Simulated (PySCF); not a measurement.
## Atomic calculation, with input and output: Ga

- system: Ga, configuration 1s2 2s2 2p6 3s2 3p6 3d10 4s1 4p2, multiplicity 4.
- method: unrestricted PBE0, x2c-QZVPPall, spin-free X2C-1e, Gaussian nucleus (PySCF)

The input:
```python
from pyscf import gto, scf, dft, mp, cc
import basis_set_exchange as bse
mol = gto.M(atom="Ga 0 0 0", charge=0, spin=3, symmetry="D2h",
            basis=gto.basis.parse(bse.get_basis("x2c-QZVPPall", elements=["Ga"], fmt="nwchem")),
            nucmod="G")
mf = dft.UKS(mol, xc="PBE0").sfx2c1e()
mf.irrep_nelec = {'Ag': (6, 5), 'B1g': (1, 1), 'B2g': (1, 1), 'B3g': (1, 1), 'B1u': (3, 2), 'B2u': (3, 2), 'B3u': (2, 2)}
mf.kernel()
```

The script is an equivalent of what the driver set up; the driver started from orbitals of its own, so the log can be shorter than this script's would be, and it computed the properties (radii, ⟨L²⟩, response) afterwards. It held the occupations shell by shell, which the script's counts by irreducible representation don't always enforce.

The program's output (extracts):
```
damping factor = 0
level_shift factor = 0
DIIS = <class 'pyscf.scf.diis.CDIIS'>
diis_start_cycle = 1
diis_space = 10
diis_damp = 0
SCF conv_tol = 1e-09
SCF conv_tol_grad = None
number electrons alpha = 17  beta = 14
XC functionals = PBE0
    C. Adamo and V. Barone.,  J. Chem. Phys. 110, 6158 (1999)
    M. Ernzerhof and G. E. Scuseria.,  J. Chem. Phys. 110, 5029 (1999)
cycle= 1 E= -1943.45346276891  delta_E= -0.0142  |g|= 0.137  |ddm|= 0.139
cycle= 2 E= -1943.45073414399  delta_E= 0.00273  |g|= 0.223  |ddm|= 0.0907
cycle= 3 E= -1943.45570373782  delta_E= -0.00497  |g|= 0.0073  |ddm|= 0.0401
cycle= 4 E= -1943.45571268801  delta_E= -8.95e-06  |g|= 0.00124  |ddm|= 0.00378
cycle= 5 E= -1943.45571295221  delta_E= -2.64e-07  |g|= 4.97e-05  |ddm|= 0.00122
cycle= 6 E= -1943.45571295392  delta_E= -1.71e-09  |g|= 5.51e-06  |ddm|= 0.000103
cycle= 7 E= -1943.45571295393  delta_E= -1.71e-11  |g|= 1.97e-06  |ddm|= 9.78e-06
converged SCF energy = -1943.45571295393  <S^2> = 3.7516256  2S+1 = 4.0008127
```

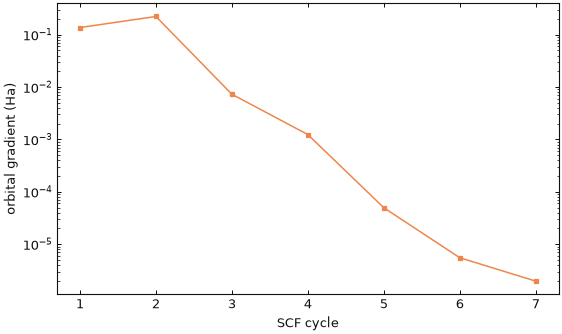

**Figure 1.** Convergence: orbital gradient against the SCF cycle. The residual falls almost steadily, with no more than small rises or pauses. It goes from 0.14 to 2.0×10⁻⁶ in 7 steps.

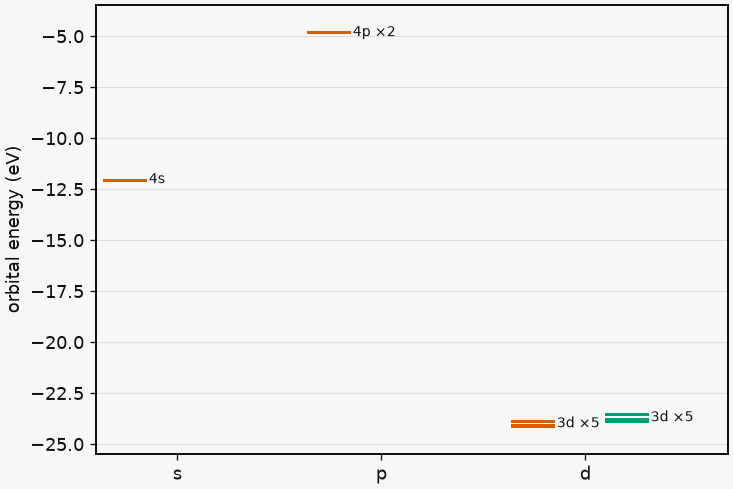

**Figure 2.** Orbital energies of the mean field, from the top down to −24.1 eV, by angular momentum, α spin at the left of each column and β at the right; ×n counts the orbitals under one label. Empty levels that the record names by l alone aren't drawn. The highest filled orbital is 4p α at −4.82 eV, the lowest empty one s β at −6.82 eV.

Results in brief:

- outcome: converged
- total energy: −1943.4557 hartree
- ⟨S²⟩: 3.752
- ⟨L²⟩: 2.00
- SCF iterations: 7
- hardware: 1 CPU thread, shared host
- CPU time: 3.1 s (integrals apart)

Remarks:

This is not the ground configuration of the species.
